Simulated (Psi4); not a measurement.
# A workflow on SiCl2F (SMILES F[Si](Cl)Cl)

We compute a geometry optimisation (UB3LYP/6-31G), then vibrational wavenumbers, then a single-point energy (UMP2/def2-TZVPP), then the excited states (TD-B3LYP/6-31G) of SiCl2F. 

The calculation is run with Psi4 1.11.

## Step 1: The structure to begin with

The species is SiCl2F (4 atoms), meant as a doublet with charge 0. As SMILES, `F[Si](Cl)Cl`. The coordinates come from a GFN2-xTB relaxation. The run starts from this shape.

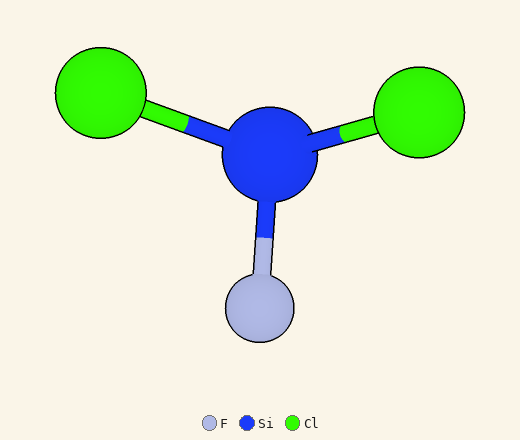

The structure, seen from a chosen angle (fluorine light blue, silicon blue, chlorine green).

## Step 2: A geometry optimisation at UB3LYP/6-31G (density fitting) (run 1)

The input, input.in:

```
memory 1600 MB

molecule system {
  0 2
  F      1.188320    -0.376450     0.907180
  Si     0.062910    -0.422220    -0.255610
  Cl    -1.686390    -0.399210     0.731740
  Cl     0.435160     1.197870    -1.383320
}

set {
  reference uks
  geom_maxiter 60
}

opt('b3lyp/6-31G')
```

Launch:

```console
$ psi4 -i input.in -o input.out -n 1
```

input.out:

```text
Psi4 1.11 release

gradient() will perform analytic gradient computation.

   => Loading Basis Set <=

    Name: 6-31G
    Role: ORBITAL
    Keyword: BASIS

         ---------------------------------------------------------
                                   SCF
                              UKS Reference
                        1 Threads,   1525 MiB Core
         ---------------------------------------------------------

  ==> Geometry <==

    Molecular point group: c1
    Full point group: C1

    Geometry (in Angstrom), charge = 0, multiplicity = 2:

       Center              X                  Y                   Z               Mass
    ------------   -----------------  -----------------  -----------------  -----------------
         F            1.354408123848    -0.453121152077     1.015818150008    18.998403162730
         SI           0.228998123848    -0.498891152077    -0.146971849992    27.976926534650
         CL          -1.520301876152    -0.475881152077     0.840378150008    34.968852682000
         CL           0.601248123848     1.121198847923    -1.274681849992    34.968852682000

  Running in c1 symmetry.

  Rotational constants: A =      0.18178  B =      0.08011  C =      0.05908 [cm^-1]
  Rotational constants: A =   5449.52940  B =   2401.54479  C =   1771.27634 [MHz]
  Nuclear repulsion =  267.856066824226446

  Charge       = 0
  Multiplicity = 2
  Electrons    = 57
  Nalpha       = 29
  Nbeta        = 28

  ==> Algorithm <==

  SCF Algorithm Type is DF.
  DIIS enabled.
  MOM disabled.
  Fractional occupation disabled.
  Guess Type is SAD.
  Energy threshold   = 1.00e-08
  Density threshold  = 1.00e-08
  Integral threshold = 1.00e-12

  ==> Primary Basis <==

  Basis Set: 6-31G
    Blend: 6-31G
    Number of shells: 26
    Number of basis functions: 48
    Number of Cartesian functions: 48
    Spherical Harmonics?: false
    Max angular momentum: 1

  ==> DFT Potential <==

   => LibXC <=

    Version 7.1.2

   => Composite Functional: B3LYP <=

    B3LYP Hyb-GGA Exchange-Correlation Functional

    Deriv               =              1
    GGA                 =           TRUE
    Meta                =          FALSE

    Exchange Hybrid     =           TRUE
    MP2 Hybrid          =          FALSE

   => Exchange Functionals <=

    0.0800   Slater exchange
    0.7200         Becke 88

   => Exact (HF) Exchange <=

    0.2000               HF

   => Correlation Functionals <=

    0.1900   Vosko, Wilk & Nusair (VWN5_RPA)
    0.8100   Lee, Yang & Parr

   => LibXC Density Thresholds  <==

    XC_HYB_GGA_XC_B3LYP:  1.00E-15

   => Molecular Quadrature <=

    Radial Scheme          =       TREUTLER
    Pruning Scheme         =           NONE
    Nuclear Scheme         =       TREUTLER

    Blocking Scheme        =         OCTREE
    BS radius alpha        =              1
    Pruning alpha          =              1
    Radial Points          =             75
    Spherical Points       =            302
    Total Points           =          85367
    Total Blocks           =            709
    Max Points             =            256
    Max Functions          =             46
    Weights Tolerance      =       1.00E-15

   => Loading Basis Set <=

    Name: (6-31G AUX)
    Role: JKFIT
    Keyword: DF_BASIS_SCF

  ==> Integral Setup <==

  DFHelper Memory: AOs need 0.010 GiB; user supplied 1.030 GiB.
  SCF_SUBTYPE=INCORE selected. In-core MEM_DF algorithm will be used.
  Using in-core AOs.

  ==> MemDFJK: Density-Fitted J/K Matrices <==

    J tasked:                   Yes
    K tasked:                   Yes
    wK tasked:                   No
    Memory [MiB]:              1054
    Algorithm:                 Core
    Schwarz Cutoff:           1E-12
    Mask sparsity (%):       4.5139
    Fitting Condition:        1E-10

   => Auxiliary Basis Set <=

  Basis Set: (6-31G AUX)
    Blend: CC-PVDZ-JKFIT
    Number of shells: 132
    Number of basis functions: 471
    Number of Cartesian functions: 471
    Spherical Harmonics?: false
    Max angular momentum: 3

  Cached 100.0% of DFT collocation blocks in 0.088 [GiB].

  Minimum eigenvalue in the overlap matrix is 1.8955919539E-02.
  Reciprocal condition number of the overlap matrix is 5.2840913286E-03.
    Using symmetric orthogonalization.

  ==> Pre-Iterations <==

  SCF Guess: Superposition of Atomic Densities via on-the-fly atomic UHF (no occupation information).

   -------------------------
    Irrep   Nso     Nmo
   -------------------------
     A         48      48
   -------------------------
    Total      48      48
   -------------------------

  ==> Iterations <==

                           Total Energy        Delta E     RMS |[F,P]|

   @DF-UKS iter SAD: -1309.70306145985705   -1.30970e+03   0.00000e+00
   @DF-UKS iter   1: -1309.61671655707801    8.63449e-02   9.26195e-03 ADIIS/DIIS
   @DF-UKS iter   2: -1309.48875730122563    1.27959e-01   1.58613e-02 ADIIS/DIIS
   @DF-UKS iter   3: -1309.69575140640336   -2.06994e-01   1.79219e-03 ADIIS/DIIS
   @DF-UKS iter   4: -1309.69973184607397   -3.98044e-03   5.15041e-04 ADIIS/DIIS
   @DF-UKS iter   5: -1309.70009975951507   -3.67913e-04   7.90587e-05 DIIS
   @DF-UKS iter   6: -1309.70011121053722   -1.14510e-05   1.19308e-05 DIIS
   @DF-UKS iter   7: -1309.70011153747396   -3.26937e-07   2.59496e-06 DIIS
   @DF-UKS iter   8: -1309.70011155101224   -1.35383e-08   2.39418e-07 DIIS
   @DF-UKS iter   9: -1309.70011155129123   -2.78987e-10   1.06448e-07 DIIS
   @DF-UKS iter  10: -1309.70011155130396   -1.27329e-11   5.63247e-08 DIIS
   @DF-UKS iter  11: -1309.70011155130919   -5.22959e-12   2.77303e-09 DIIS
  Energy and wave function converged.

[... 7 lines left out ...]
   @Spin Contamination Metric:   1.275642039E-03
[... 45 lines left out ...]
    Final Occupation by Irrep:
[... 13 lines left out ...]
    DFT Exchange-Correlation Energy =     -70.9475019388266901
[... 27 lines left out ...]
 Dipole Y            :         -0.2224100           -0.1741679           -0.3965779
[... 126 lines left out ...]
	   Step    Total Energy     Delta E     Max Force     RMS Force      Max Disp      RMS Disp   ~
[... 139 lines left out ...]
   @DF-UKS iter   1: -1309.72027923106089   -5.90501e-02   9.46104e-04 ADIIS/DIIS
[... 4 lines left out ...]
   @DF-UKS iter   6: -1309.72124872101949   -3.88262e-07   3.31316e-06 DIIS
[... 12 lines left out ...]
   @Spin Contamination Metric:   1.876122369E-03
[... 5 lines left out ...]
    Final Occupation by Irrep:
[... 13 lines left out ...]
    DFT Exchange-Correlation Energy =     -70.8787142367436900
[... 27 lines left out ...]
 Dipole Y            :         -0.3055034           -0.1737652           -0.4792687
[... 95 lines left out ...]
	   Step    Total Energy     Delta E     Max Force     RMS Force      Max Disp      RMS Disp
[... 102 lines left out ...]
   @DF-UKS iter   1: -1309.72488948249884   -3.29922e-02   4.46583e-04 ADIIS/DIIS
[... 4 lines left out ...]
   @DF-UKS iter   6: -1309.72515163078401   -5.86010e-08   3.60351e-06 DIIS
[... 12 lines left out ...]
   @Spin Contamination Metric:   2.352635596E-03
[... 5 lines left out ...]
    Final Occupation by Irrep:
[... 13 lines left out ...]
    DFT Exchange-Correlation Energy =     -70.8484064791988999
[... 27 lines left out ...]
 Dipole Y            :         -0.3678652           -0.1809369           -0.5488021
[... 95 lines left out ...]
	   Step    Total Energy     Delta E     Max Force     RMS Force      Max Disp      RMS Disp
[... 102 lines left out ...]
   @DF-UKS iter   1: -1309.72557827627884   -1.11719e-02   1.59506e-04 ADIIS/DIIS
[... 4 lines left out ...]
   @DF-UKS iter   6: -1309.72561485989900   -1.24385e-08   1.17990e-06 DIIS
[... 12 lines left out ...]
   @Spin Contamination Metric:   2.549550207E-03
[... 5 lines left out ...]
    Final Occupation by Irrep:
[... 13 lines left out ...]
    DFT Exchange-Correlation Energy =     -70.8391480639533313
[... 27 lines left out ...]
 Dipole Y            :         -0.3935308           -0.1847123           -0.5782431
[... 95 lines left out ...]
	   Step    Total Energy     Delta E     Max Force     RMS Force      Max Disp      RMS Disp
[... 102 lines left out ...]
   @DF-UKS iter   1: -1309.72567616805213   -3.71962e-03   6.24851e-05 DIIS
[... 4 lines left out ...]
   @DF-UKS iter   6: -1309.72568219677714   -4.37694e-09   3.01143e-07 DIIS
[... 12 lines left out ...]
   @S^2 Expected:                7.500000000E-01
[... 11 lines left out ...]
  @DF-UKS Final Energy: -1309.72568219726281
[... 7 lines left out ...]
    Empirical Dispersion Energy =           0.0000000000000000
[... 27 lines left out ...]
 Dipole Z            :          0.1669883           -0.5775886           -0.4106003
[... 96 lines left out ...]
	  Convergence Criteria     1.00e-06 *    3.00e-04 *             o    1.20e-03 *             o
[... 90 lines left out ...]
   @DF-UKS iter   2: -1309.72569056303473    1.53888e-06   5.30704e-05 DIIS
[... 4 lines left out ...]
   @DF-UKS iter   7: -1309.72569324836286   -7.09406e-11   1.79634e-08 DIIS
[... 12 lines left out ...]
   @S^2 Observed:                7.526506087E-01
[... 14 lines left out ...]
    Nuclear Repulsion Energy =            247.7537737625731893
[... 4 lines left out ...]
    VV10 Nonlocal Energy =                  0.0000000000000000
[... 68 lines left out ...]
    Weights Tolerance      =       1.00E-15
[... 121 lines left out ...]
    Weights Tolerance      =       1.00E-15
[... 35 lines left out ...]
   @DF-UKS iter   3: -1309.72569479806702   -5.86404e-07   1.68559e-06 DIIS
[... 4 lines left out ...]
  Energy and wave function converged.
[... 12 lines left out ...]
   @S   Observed:                5.000000000E-01
[... 41 lines left out ...]
    Final Occupation by Irrep:
              A
    DOCC [    28 ]
    SOCC [     1 ]
    NA   [    29 ]
    NB   [    28 ]

  @DF-UKS Final Energy: -1309.72569480397738

   => Energetics <=

    Nuclear Repulsion Energy =            247.6609716754479962
    One-Electron Energy =               -2303.5315332210338966
    Two-Electron Energy =                 816.9797513844343939
    DFT Exchange-Correlation Energy =     -70.8348846428257417
    Empirical Dispersion Energy =           0.0000000000000000
    VV10 Nonlocal Energy =                  0.0000000000000000
    Total Energy =                      -1309.7256948039773761

  UHF NO Occupations:
  HONO-2 :   27  A 1.9997887
  HONO-1 :   28  A 1.9990335
  HONO-0 :   29  A 1.0000000
  LUNO+0 :   30  A 0.0009665
  LUNO+1 :   31  A 0.0002113
  LUNO+2 :   32  A 0.0001137
  LUNO+3 :   33  A 0.0000141

Computation Completed

Properties will be evaluated at   0.000000,   0.000000,   0.000000 [a0]

Properties computed using the SCF density matrix

 Multipole Moments:

 ------------------------------------------------------------------------------------
     Multipole            Electronic (a.u.)      Nuclear  (a.u.)        Total (a.u.)
 ------------------------------------------------------------------------------------

 L = 1.  Multiply by 2.5417464519 to convert [e a0] to [Debye]
 Dipole X            :          0.4796875           -0.4337511            0.0459364
 Dipole Y            :         -0.4108943           -0.1876155           -0.5985098
 Dipole Z            :          0.1708150           -0.5766724           -0.4058573
 Magnitude           :                                                    0.7245994

 ------------------------------------------------------------------------------------

	total time  =          2 seconds =       0.03 minutes

         ------------------------------------------------------------
                                   SCF GRAD
         ------------------------------------------------------------

  ==> Geometry <==

    Molecular point group: c1
    Full point group: C1

    Geometry (in Angstrom), charge = 0, multiplicity = 2:

       Center              X                  Y                   Z               Mass
    ------------   -----------------  -----------------  -----------------  -----------------
         F            1.489569097429    -0.521181706902     1.100353357549    18.998403162730
         SI           0.305759664811    -0.556970053676    -0.113909811092    27.976926534650
         CL          -1.655699216623    -0.485446392126     0.872141783336    34.968852682000
         CL           0.601799900379     1.214207232358    -1.378824414672    34.968852682000

  Nuclear repulsion =  247.660971675447996

   => Molecular Quadrature <=

    Radial Scheme          =       TREUTLER
    Pruning Scheme         =           NONE
    Nuclear Scheme         =       TREUTLER

    Blocking Scheme        =         OCTREE
    BS radius alpha        =              1
    Pruning alpha          =              1
    Radial Points          =             75
    Spherical Points       =            302
    Total Points           =          85472
    Total Blocks           =            714
    Max Points             =            254
    Max Functions          =             45
    Weights Tolerance      =       1.00E-15

  -Total Gradient:
     Atom            X                  Y                   Z
    ------   -----------------  -----------------  -----------------
       1        0.000096371510    -0.000099644048     0.000021294373
       2       -0.000180057025     0.000073455026    -0.000126040634
       3        0.000083936609     0.000041510566     0.000033156742
       4        0.000019743345    -0.000007407893     0.000097615482

	total time  =          0 seconds =       0.00 minutes

    			-----------------------------------------

    			 OPTKING 3.0: for geometry optimizations

    			        with contributions from

    			-----------------------------------------

	                            ===> Fragment 1 <==

	 Z (Atomic Numbers)          Masses                          Geom
	       9.000000            18.998403          2.81487764 -0.98489069  2.07936649
	      14.000000            27.976927          0.57780203 -1.05252086 -0.21525835
	      17.000000            34.968853         -3.12881807 -0.91736073  1.64810911
	      17.000000            34.968853          1.13723699  2.29451913 -2.60560052

	 - Coordinate -           - BOHR/RAD -       - ANG/DEG -
	 R(1,2)           =         3.205368           1.696208
	 R(2,3)           =         4.150836           2.196528
	 R(2,4)           =         4.150829           2.196524
[... 5 lines of this table left out ...]
	 O(4,2,1,3)       =        -0.983716         -56.362791

	        --- Internal Coordinate Step in ANG or DEG, aJ/ANG or AJ/DEG ---
	-------------------------------------------------------------------------------
	           Coordinate      Previous         Force          Change          New
	           ----------      --------        ------          ------        ------
	               R(1,2)       1.69621       -0.00094       -0.00019       1.69602
	               R(2,3)       2.19653        0.00060        0.00032       2.19684
	               R(2,4)       2.19652        0.00061        0.00032       2.19684
[... 5 lines of this table left out ...]
	           O(4,2,1,3)     -56.36279       -0.00000       -0.01048     -56.37327
	-------------------------------------------------------------------------------

	                                 ==> Convergence Check <==

	Measures of convergence in internal coordinates in au.

	Criteria marked as inactive (o), active & met (*), and active & unmet ( ).

	----------------------------------------------------------------------------------------------
	   Step    Total Energy     Delta E     Max Force     RMS Force      Max Disp      RMS Disp
	----------------------------------------------------------------------------------------------
	  Convergence Criteria     1.00e-06 *    3.00e-04 *             o    1.20e-03 *             o
	----------------------------------------------------------------------------------------------
	     7   -1309.72569480   -1.56e-06      1.14e-04 *    5.47e-05 o    6.01e-04 *    3.66e-04 o  ~
	----------------------------------------------------------------------------------------------

Next Geometry in Ang
	Fragment 1 (Ang)

	    F   1.4896968749  -0.5212989343   1.1003946098
	   Si   0.3060410876  -0.5571352937  -0.1137522955
	   Cl  -1.6558942367  -0.4852986296   0.8720337949
	   Cl   0.6015857201   1.2143419373  -1.3789151941

    Final optimized geometry and variables:
    Molecular point group: c1
    Full point group: C1

    Geometry (in Angstrom), charge = 0, multiplicity = 2:

    F            1.489569097429    -0.521181706902     1.100353357549
    SI           0.305759664811    -0.556970053676    -0.113909811092
    CL          -1.655699216623    -0.485446392126     0.872141783336
    CL           0.601799900379     1.214207232358    -1.378824414672

    Psi4 run time: 0:00:19.92

[set-up sections that repeat, and orbital energies of the middle runs, are left out above]
```

Standard output:

```text
Optimizer: Optimization complete!
```

It took 21 s on 1 thread of Intel Xeon Platinum 8488C (Sapphire Rapids), shared host; peak memory 0.34 GiB.

Steps, from the record of the run:

| step | energy from the first frame kept (eV) | largest force (eV/Å) |
| --- | --- | --- |
| 0 | 0.0000 | 3.5596 |
| 1 | -0.5752 | 1.3158 |
| 2 | -0.6814 | 0.5070 |
| 3 | -0.6940 | 0.2376 |
| 4 | -0.6958 | 0.1087 |
| 5 | -0.6961 | 0.0420 |
| 6 | -0.6962 | 0.0119 |

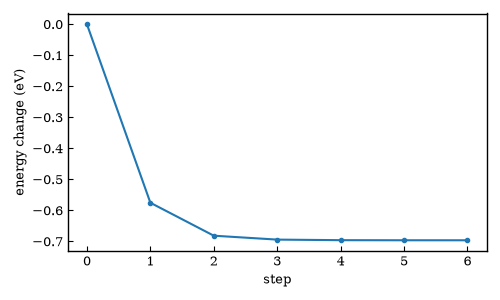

Energy along the run.

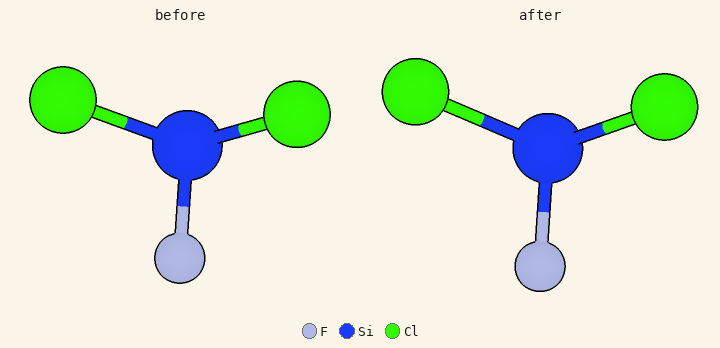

Before and after, at one scale.

After the run. Bond lengths: F1–Si2 1.696 Å, Si2–Cl3 2.197 Å, Si2–Cl4 2.197 Å. Angles: F1–Si2–Cl3 107.5°, F1–Si2–Cl4 107.5°, Cl3–Si2–Cl4 110.6°.

## Step 3: The harmonic vibrations at UB3LYP/6-31G (density fitting) (run 2)

The input, calc.py:

```python
import psi4

psi4.set_memory(1600000000)
psi4.set_num_threads(1)
psi4.set_output_file('output.dat', False)

geom = psi4.geometry("""
0 2
F      1.323481    -0.444511     0.991715
Si     0.139672    -0.480299    -0.222548
Cl    -1.821787    -0.408775     0.763504
Cl     0.435712     1.290878    -1.487463
symmetry c1
""")

psi4.set_options({
    'basis': '6-31G',
    'reference': 'uks',
    't': 400.0,
    'rotational_symmetry_number': 1,
})

e = psi4.frequency("B3LYP", molecule=geom)
print('E =', round(e, 9))
```

Launch:

```console
$ python calc.py
```

output.dat, cut to the lines that bear on the results:

```text
[...]
  Running in c1 symmetry.
[...]
  Nuclear repulsion =  247.660974716738252
[...]
  Multiplicity = 2
[...]
  Nalpha       = 29
  Nbeta        = 28
[...]
    Number of basis functions: 48
[...]
   @DF-UKS iter   1: -1309.62913694809185   -2.67908e-01   9.41781e-03 ADIIS/DIIS
[...]
   @DF-UKS iter  11: -1309.72569489663351   -2.79670e-11   8.96951e-09 DIIS
[...]
   @S^2 Observed:                7.526656282E-01
[...]
  @DF-UKS Final Energy: -1309.72569489663351
   => Energetics <=
    Nuclear Repulsion Energy =            247.6460532088673858
    One-Electron Energy =               -2303.5018727292740550
    Two-Electron Energy =                 816.9649449562327845
    DFT Exchange-Correlation Energy =     -70.8348203324594436
    Empirical Dispersion Energy =           0.0000000000000000
    VV10 Nonlocal Energy =                  0.0000000000000000
    Total Energy =                      -1309.7256948966335131
[...]
  -Total Gradient:
     Atom            X                  Y                   Z
    ------   -----------------  -----------------  -----------------
       1        0.000094072566    -0.000102651628     0.000026080555
       2       -0.000156253777     0.000046465617    -0.000122876694
       3        0.000056084798     0.000039658060     0.000051869257
       4        0.000026265383     0.000024246657     0.000070829956
[...]
  ==> Harmonic Vibrational Analysis <==
[...]
  Freq [cm^-1]                 131.4986            177.1458            229.1838
[...]
  IR activ [km/mol]             3.4233              6.4650             18.3335
[...]
  Freq [cm^-1]                 416.7560            502.4280            808.4251
[...]
  IR activ [km/mol]            45.4754             154.5464            90.3655
[...]
  Total E_0, Enthalpy at 0 [K]                                                        -1309.72053376 [Eh]
[...]
  Total H, Enthalpy at  400.00 [K]                                                    -1309.71154671 [Eh]
[...]
  Total G, Gibbs energy at  400.00 [K]                                                -1309.76453169 [Eh]
[...]
```

On the terminal:

```text
Warning: used thermodynamics relations inappropriate for low-frequency modes: ['131.4986' '177.1458' '229.1838' '416.7560' '502.4280']
E = -1309.725694807
```

It took 64 s on 1 thread of Intel Xeon Platinum 8488C (Sapphire Rapids), shared host; peak memory 0.32 GiB.

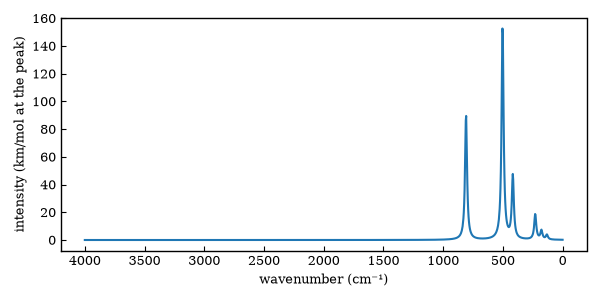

Harmonic infrared spectrum, unscaled, lines broadened by 10 cm⁻¹.

[end of part 1 of 2]
